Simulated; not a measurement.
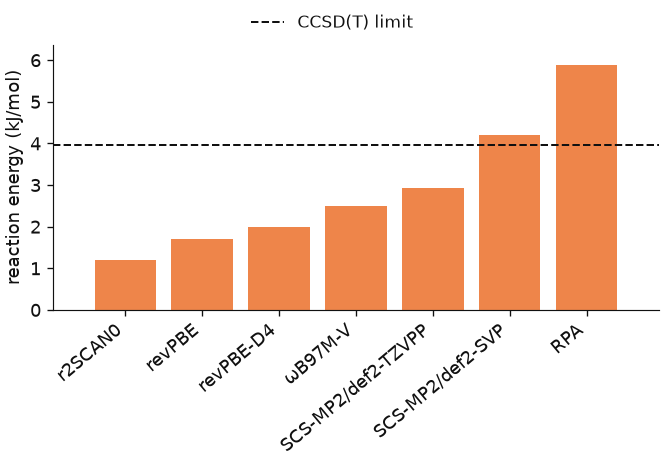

Electronic reaction energy of GeSi₂H₈ ([SiH3][GeH2][SiH3]) + PH₃ (P) → SiPH₅ ([SiH3]P) + GeSiH₆ ([SiH3][GeH3]) (SMILES in brackets) at several levels (functionals in def2-TZVPP unless a basis is named), isolated molecules at PBE0-D4 triple-zeta geometries, minima by their frequencies, no zero-point or thermal terms. The line is frozen-core CCSD(T) at the basis limit (MP2 extrapolated from triple and quadruple zeta, plus CCSD(T) less MP2 in a smaller set). RPA holds a correlation term that converges slowly with the basis, so part of the distance to the limit is basis error. No dispersion term is added to r2SCAN0 and revPBE. The distance of SCS-MP2/def2-TZVPP and SCS-MP2/def2-SVP to the limit includes basis error.

### What range do the values span, the line included?

From 1.2 kJ/mol (r2SCAN0) to 5.9 kJ/mol (RPA).

### What do zero-point energy and temperature add?

Zero-point change 1.3 kJ/mol; at 298.15 K and 1 bar the CCSD(T) limit plus thermal terms gives an enthalpy of reaction of 2.8 and a free energy of 2.4 kJ/mol (harmonic PBE0-D4 modes, ideal gas).

Note: no scalar relativity up to krypton; outer-core shells are correlated without core-valence functions, which makes the correlated values less sure.
